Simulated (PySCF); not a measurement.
C₂H₃O (charge +2): geometry relaxation (part 1 of 2)

- system: C₂H₃O, charge +2, multiplicity 2
- method: B3LYP/6-31G*, UKS (PySCF 2.14.0)

The atoms were displaced at random from an optimised geometry. The geometry is that of the parent species in another charge or spin state.

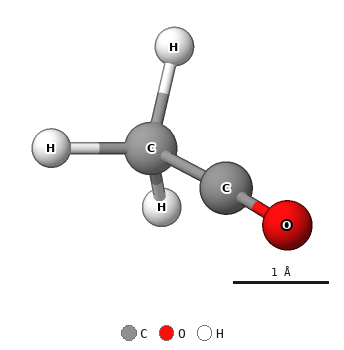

*The structure as given in the input (ball-and-stick view, seen at a tilt).*

Bond lengths as drawn: C–C 1.40 Å, C–H 1.08 to 1.12 Å and C–O 1.10 Å.

### Input file (run.py)
```python
from pyscf import gto, dft, symm
from pyscf.hessian import thermo
from pyscf.geomopt.geometric_solver import kernel as optimise

mol = gto.Mole()
mol.atom = '''
C     -0.338340     0.267749    -0.162266
C      0.641646    -0.573809     0.378050
O      1.346282    -1.283129     0.826441
H     -0.069907     0.463895    -1.234271
H     -1.333844    -0.129531    -0.066547
H     -0.273424     1.240947     0.335488
'''
mol.max_memory = 1860
mol.charge = 2
mol.verbose = 3
mol.spin = 1
mol.basis = '6-31g*'
mol.build()

myscf = dft.UKS(mol)
myscf.xc = 'b3lyp'
myscf.grids.level = 4
myscf.conv_tol = 1e-10
myscf = myscf.newton()
converged, mol_eq = optimise(myscf, maxsteps=80)
print('converged:', converged)
print(mol_eq.tostring())

myscf.reset(mol_eq)
mol = mol_eq
myscf.kernel()
etot = myscf.e_tot
print('Final energy', etot)
hess = myscf.Hessian().kernel()
modes = thermo.harmonic_analysis(mol, hess)
thermo.dump_normal_mode(mol, modes)
symm.geom.TOLERANCE = 1e-3  # for the symmetry number
th = thermo.thermo(myscf, modes['freq_au'], 298.15, 101325)
thermo.dump_thermo(mol, th)
```

Machine: 1 thread of AMD EPYC (Zen 3), 64 GiB of memory available, shared host.

Launch command:
```bash
OMP_NUM_THREADS=1 python run.py
```

### Output
```
#|     Arguments passed to driver run_optimizer():      |#
customengine              <pyscf.geomopt.geometric_solver.PySCFEngine object>
maxiter                   80
----------------------------------------------------------
Custom engine selected.
Bonds will be generated from interatomic distances less than 1.20 times sum of covalent radii
18 internal coordinates being used (instead of 18 Cartesians)
Internal coordinate system (atoms numbered from 1):
Distance 1-2
Distance 1-4
Distance 1-5
Distance 1-6
Distance 2-3
Angle 2-1-4
Angle 2-1-5
Angle 2-1-6
Angle 4-1-5
Angle 4-1-6
Angle 5-1-6
LinearAngleX 1-2-3
LinearAngleY 1-2-3
Translation-X 1-6
Translation-Y 1-6
Translation-Z 1-6
Rotation-A 1-6
Rotation-B 1-6
Rotation-C 1-6
<class 'geometric.internal.Distance'> : 5
<class 'geometric.internal.Angle'> : 6
<class 'geometric.internal.LinearAngle'> : 2
<class 'geometric.internal.TranslationX'> : 1
<class 'geometric.internal.TranslationY'> : 1
<class 'geometric.internal.TranslationZ'> : 1
<class 'geometric.internal.RotationA'> : 1
<class 'geometric.internal.RotationB'> : 1
<class 'geometric.internal.RotationC'> : 1
> ===== Optimization Info: ====
> Job type: Energy minimization
> Maximum number of optimization cycles: 80
> Initial / maximum trust radius (Angstrom): 0.100 / 0.300
> Convergence Criteria:
> Will converge when all 5 criteria are reached:
>  |Delta-E| < 1.00e-06
>  RMS-Grad  < 3.00e-04
>  Max-Grad  < 4.50e-04
>  RMS-Disp  < 1.20e-03
>  Max-Disp  < 1.80e-03
> === End Optimization Info ===

Geometry optimization cycle 1
Cartesian coordinates (Angstrom)
 Atom        New coordinates             dX        dY        dZ
   C  -0.338340   0.267749  -0.162266    0.000000  0.000000  0.000000
   C   0.641646  -0.573809   0.378050    0.000000  0.000000  0.000000
   O   1.346282  -1.283129   0.826441    0.000000  0.000000  0.000000
   H  -0.069907   0.463895  -1.234271    0.000000  0.000000  0.000000
   H  -1.333844  -0.129531  -0.066547    0.000000  0.000000  0.000000
   H  -0.273424   1.240947   0.335488    0.000000  0.000000  0.000000

WARN: Mole.unit (angstrom) is changed to Bohr

WARN: HOMO -0.444815736123406 >= LUMO -0.444815736123405

converged SCF energy = -152.11055444495  <S^2> = 0.76446628  2S+1 = 2.0144143
--------------- SecondOrderUKS_Scanner gradients ---------------
         x                y                z
0 C     0.0116588903     0.0669993158    -0.0247631922
1 C     0.0632090921    -0.0450628991     0.0324848120
2 O    -0.0812642793     0.0753550123    -0.0485067393
3 H    -0.0112604149    -0.0407263262     0.0411195755
4 H     0.0248905607     0.0136521951    -0.0033183583
5 H    -0.0072290476    -0.0702230438     0.0029820167
----------------------------------------------
cycle 1: E = -152.110554445  dE = -152.111  norm(grad) = 0.190368
Step    0 : Gradient = 7.772e-02/1.210e-01 (rms/max) Energy = -152.1105544449
Hessian Eigenvalues: 5.00000e-02 5.00000e-02 5.00000e-02 ... 3.64679e-01 4.55890e-01 1.81059e+00

Geometry optimization cycle 2
Cartesian coordinates (Angstrom)
 Atom        New coordinates             dX        dY        dZ
   C  -0.349605   0.228947  -0.140510   -0.011265 -0.038802  0.021756
   C   0.654593  -0.640424   0.411956    0.012947 -0.066615  0.033906
   O   1.405851  -1.353102   0.864428    0.059569 -0.069973  0.037987
   H  -0.080201   0.589038  -1.245429   -0.010294  0.125143 -0.011158
   H  -1.379475  -0.180079  -0.049095   -0.045631 -0.050548  0.017452
   H  -0.278894   1.341916   0.235603   -0.005470  0.100969 -0.099885
converged SCF energy = -152.14226071298  <S^2> = 0.76291348  2S+1 = 2.0128721
--------------- SecondOrderUKS_Scanner gradients ---------------
         x                y                z
0 C     0.0120434441     0.0329311159    -0.0116929824
1 C    -0.0051230081     0.0080726662    -0.0051528233
2 O     0.0000889469    -0.0013690503     0.0009418763
3 H    -0.0037101930    -0.0207886811     0.0049062582
4 H     0.0016381316     0.0017691940    -0.0009680551
5 H    -0.0049322660    -0.0206164088     0.0119631659
----------------------------------------------
cycle 2: E = -152.142260713  dE = -0.0317063  norm(grad) = 0.0505589
Step    1 : Displace = 9.898e-02/1.422e-01 (rms/max) Trust = 1.000e-01 (=) Grad = 2.064e-02/3.696e-02 (rms/max) E (change) = -152.1422607130 (-3.171e-02) Quality = 1.123
Hessian Eigenvalues: 5.00000e-02 5.00000e-02 5.00000e-02 ... 3.71780e-01 4.53759e-01 1.93289e+00

Geometry optimization cycle 3
Cartesian coordinates (Angstrom)
 Atom        New coordinates             dX        dY        dZ
   C  -0.373370   0.174135  -0.117869   -0.023765 -0.054812  0.022641
   C   0.661325  -0.687734   0.437392    0.006732 -0.047310  0.025436
   O   1.440186  -1.380213   0.881615    0.034335 -0.027111  0.017187
   H  -0.082585   0.725108  -1.171882   -0.002384  0.136070  0.073547
   H  -1.418924  -0.213417  -0.034242   -0.039449 -0.033337  0.014853
   H  -0.254782   1.368452   0.082158    0.024113  0.026536 -0.153445
converged SCF energy = -152.150920773264  <S^2> = 0.75883616  2S+1 = 2.0088167
--------------- SecondOrderUKS_Scanner gradients ---------------
         x                y                z
0 C     0.0051652626     0.0034747079     0.0007341423
1 C    -0.0168819194     0.0124453842    -0.0089270268
2 O     0.0166306576    -0.0140236900     0.0092830029
3 H     0.0000679740    -0.0011231027    -0.0037575941
4 H    -0.0036141726    -0.0012715505     0.0001927808
5 H    -0.0013679369     0.0004999053     0.0024727163
----------------------------------------------
cycle 3: E = -152.150920773  dE = -0.00866006  norm(grad) = 0.0340092
Step    2 : Displace = 1.007e-01/1.568e-01 (rms/max) Trust = 1.414e-01 (+) Grad = 1.388e-02/2.365e-02 (rms/max) E (change) = -152.1509207733 (-8.660e-03) Quality = 1.130
Hessian Eigenvalues: 5.00000e-02 5.00000e-02 5.00000e-02 ... 3.75926e-01 4.55411e-01 1.97136e+00

Geometry optimization cycle 4
Cartesian coordinates (Angstrom)
 Atom        New coordinates             dX        dY        dZ
   C  -0.379057   0.162694  -0.115414   -0.005687 -0.011441  0.002455
   C   0.662780  -0.691560   0.440024    0.001455 -0.003826  0.002632
   O   1.439783  -1.377620   0.881193   -0.000403  0.002593 -0.000421
   H  -0.083293   0.746477  -1.148089   -0.000708  0.021369  0.023794
   H  -1.422679  -0.216809  -0.033344   -0.003755 -0.003392  0.000898
   H  -0.245690   1.363042   0.052948    0.009092 -0.005410 -0.029210
converged SCF energy = -152.15138411616  <S^2> = 0.75792094  2S+1 = 2.0079053
--------------- SecondOrderUKS_Scanner gradients ---------------
         x                y                z
0 C     0.0014426802    -0.0010401802     0.0015918744
1 C    -0.0071623776     0.0045125396    -0.0034661956
2 O     0.0070079362    -0.0055747146     0.0037765364
3 H     0.0004417780     0.0010939388    -0.0024276708
4 H    -0.0013553645    -0.0005330281     0.0002008047
5 H    -0.0003750018     0.0015429554     0.0003229161
----------------------------------------------
cycle 4: E = -152.151384116  dE = -0.000463343  norm(grad) = 0.0139964
Step    3 : Displace = 1.921e-02/3.197e-02 (rms/max) Trust = 2.000e-01 (+) Grad = 5.714e-03/9.719e-03 (rms/max) E (change) = -152.1513841162 (-4.633e-04) Quality = 1.258
Hessian Eigenvalues: 4.99999e-02 5.00000e-02 5.00000e-02 ... 3.63775e-01 4.54231e-01 1.56769e+00

Geometry optimization cycle 5
Cartesian coordinates (Angstrom)
 Atom        New coordinates             dX        dY        dZ
   C  -0.380837   0.160146  -0.115496   -0.001780 -0.002548 -0.000082
   C   0.663942  -0.689703   0.439785    0.001162  0.001858 -0.000239
   O   1.437101  -1.374578   0.879749   -0.002682  0.003042 -0.001444
   H  -0.084098   0.748349  -1.139068   -0.000805  0.001872  0.009021
   H  -1.422755  -0.216643  -0.035006   -0.000075  0.000165 -0.001662
   H  -0.241481   1.358525   0.047513    0.004209 -0.004517 -0.005436
converged SCF energy = -152.151459135907  <S^2> = 0.75761148  2S+1 = 2.007597
--------------- SecondOrderUKS_Scanner gradients ---------------
         x                y                z
0 C     0.0000163213    -0.0012440981     0.0009444007
1 C    -0.0006006615    -0.0000207407    -0.0002218744
2 O     0.0003154182    -0.0000179893     0.0000997407
3 H     0.0003016803     0.0005828110    -0.0008125712
4 H     0.0000294234     0.0000815830     0.0000385878
5 H    -0.0000621714     0.0006199511    -0.0000501283
----------------------------------------------
cycle 5: E = -152.151459136  dE = -7.50197e-05  norm(grad) = 0.0021097
Step    4 : Displace = 5.608e-03/9.120e-03 (rms/max) Trust = 2.828e-01 (+) Grad = 8.613e-04/1.562e-03 (rms/max) E (change) = -152.1514591359 (-7.502e-05) Quality = 1.117
Hessian Eigenvalues: 4.99995e-02 5.00000e-02 5.00000e-02 ... 3.68352e-01 4.57593e-01 1.62184e+00

Geometry optimization cycle 6
Cartesian coordinates (Angstrom)
 Atom        New coordinates             dX        dY        dZ
   C  -0.380748   0.160708  -0.116068    0.000090  0.000562 -0.000573
   C   0.664578  -0.688584   0.439663    0.000636  0.001119 -0.000121
   O   1.436250  -1.374494   0.879864   -0.000852  0.000084  0.000115
   H  -0.085140   0.747466  -1.138142   -0.001042 -0.000884  0.000926
   H  -1.422385  -0.216772  -0.035849    0.000370 -0.000128 -0.000843
   H  -0.240681   1.357659   0.048148    0.000800 -0.000866  0.000635
converged SCF energy = -152.151464108712  <S^2> = 0.7576012  2S+1 = 2.0075868
--------------- SecondOrderUKS_Scanner gradients ---------------
         x                y                z
0 C     0.0000071444    -0.0004623531     0.0003434946
1 C     0.0001358540    -0.0003135610     0.0000829841
2 O    -0.0002875263     0.0003831531    -0.0002013581
3 H     0.0001444661     0.0001519558    -0.0002341882
4 H     0.0000613897     0.0001107340     0.0000162682
5 H    -0.0000610551     0.0001316197    -0.0000091691
----------------------------------------------
cycle 6: E = -152.151464109  dE = -4.9728e-06  norm(grad) = 0.000928295
Step    5 : Displace = 1.181e-03/1.711e-03 (rms/max) Trust = 3.000e-01 (+) Grad = 3.790e-04/5.760e-04 (rms/max) E (change) = -152.1514641087 (-4.973e-06) Quality = 1.282
Hessian Eigenvalues: 4.99932e-02 5.00000e-02 5.00000e-02 ... 3.67419e-01 4.53804e-01 1.71310e+00

Geometry optimization cycle 7
Cartesian coordinates (Angstrom)
 Atom        New coordinates             dX        dY        dZ
   C  -0.380565   0.161202  -0.116399    0.000182  0.000494 -0.000331
   C   0.665018  -0.687999   0.439793    0.000440  0.000585  0.000130
   O   1.435742  -1.374947   0.880321   -0.000508 -0.000452  0.000457
   H  -0.086260   0.747382  -1.137939   -0.001120 -0.000084  0.000202
   H  -1.421960  -0.217377  -0.036376    0.000424 -0.000605 -0.000527
   H  -0.240124   1.357572   0.048407    0.000557 -0.000087  0.000259
converged SCF energy = -152.151465128727  <S^2> = 0.75760822  2S+1 = 2.0075938
--------------- SecondOrderUKS_Scanner gradients ---------------
         x                y                z
0 C     0.0000347170     0.0000208690    -0.0000288097
1 C     0.0000998297    -0.0001527823     0.0000469087
2 O    -0.0001239840     0.0001633116    -0.0000894949
3 H     0.0000496852    -0.0000338034     0.0000399830
4 H     0.0000025633     0.0000559540     0.0000292731
5 H    -0.0000623352    -0.0000519839     0.0000000777
----------------------------------------------
cycle 7: E = -152.151465129  dE = -1.02002e-06  norm(grad) = 0.000322217
Step    6 : Displace = 8.215e-04/1.214e-03 (rms/max) Trust = 3.000e-01 (=) Grad = 1.315e-04/2.237e-04 (rms/max) E (change) = -152.1514651287 (-1.020e-06) Quality = 1.209
Hessian Eigenvalues: 4.99366e-02 5.00000e-02 5.00000e-02 ... 3.66001e-01 4.50317e-01 1.62007e+00

Geometry optimization cycle 8
Cartesian coordinates (Angstrom)
 Atom        New coordinates             dX        dY        dZ
   C  -0.380479   0.161371  -0.116413    0.000087  0.000170 -0.000014
   C   0.665196  -0.687770   0.439987    0.000178  0.000228  0.000194
   O   1.435445  -1.375259   0.880706   -0.000297 -0.000312  0.000385
   H  -0.087040   0.747598  -1.137980   -0.000780  0.000216 -0.000041
   H  -1.421681  -0.217944  -0.036737    0.000280 -0.000567 -0.000361
   H  -0.239633   1.357685   0.048442    0.000491  0.000114  0.000035
converged SCF energy = -152.151465377086  <S^2> = 0.75761173  2S+1 = 2.0075973
--------------- SecondOrderUKS_Scanner gradients ---------------
         x                y                z
0 C     0.0000225077     0.0001059097    -0.0001241042
1 C     0.0000139896    -0.0000380780     0.0000014970
2 O     0.0000045914     0.0000138691    -0.0000078991
3 H     0.0000251659    -0.0000566903     0.0000926619
4 H    -0.0000134873     0.0000209297     0.0000388817
5 H    -0.0000521848    -0.0000443706    -0.0000031437
----------------------------------------------
cycle 8: E = -152.151465377  dE = -2.48359e-07  norm(grad) = 0.000219809
```

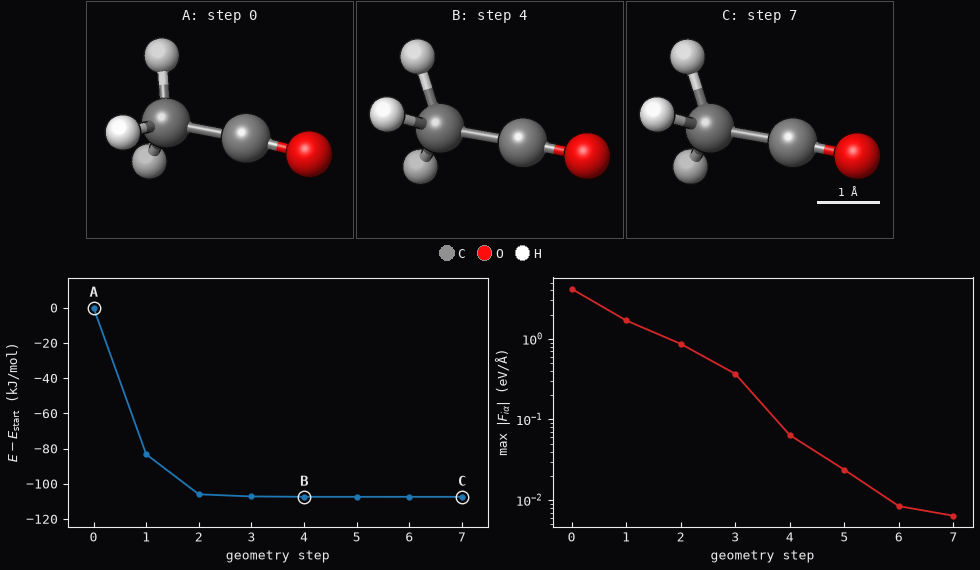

*Frames of the relaxation (ball-and-stick view, seen at a tilt) above the curves, on which the letters mark them (steps are counted from 0).*

Time and hardware: the PySCF run behind this (6 atoms in its input) took 2.8 min of wall time on one thread of AMD EPYC 7R43 (Zen 3). The machine was shared, so the time is rough.
